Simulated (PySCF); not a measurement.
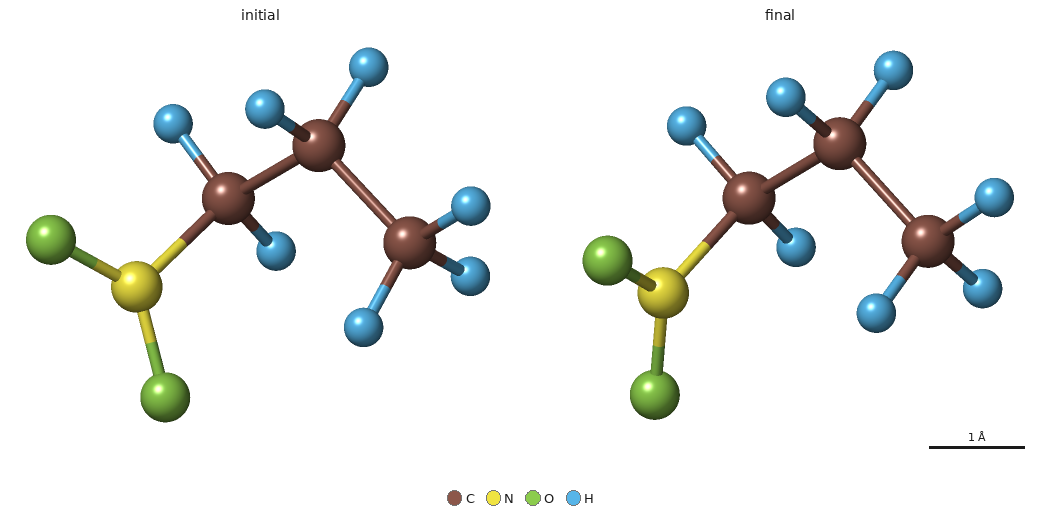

The structure of C3H7NO2 before (left) and after (right) a relaxation, at one scale.

The picture is a ball-and-stick view, seen at a tilt.

The start comes from GFN2-xTB. Its atoms were then displaced at random by about 0.01 Å.

All numbers below come from PBE0-D3(BJ)/def2-TZVP geometry optimisation, gas phase (PySCF 2.14.0, density-fitted response routines). 

Summarise the run.

Over 14 geometry steps the energy falls by 2.43 kcal/mol. An O atom moves most after the best rigid fit: 0.64 Å. By element the largest moves are O 0.64 Å, H 0.28 Å, N 0.10 Å, C 0.09 Å. Some distances before and after: C–C 1.491 → 1.518 Å, N–O 1.188 → 1.210 Å, C–H 1.109 → 1.093 Å, C–H 1.076 → 1.088 Å. Bond angles that change, for instance: C–C–H 113.4° → 111.3°. Among other motions, groups turn about C–N by about 30°. The run took 4.9 min on 1 thread of Arm Neoverse V1, with other jobs on the host.
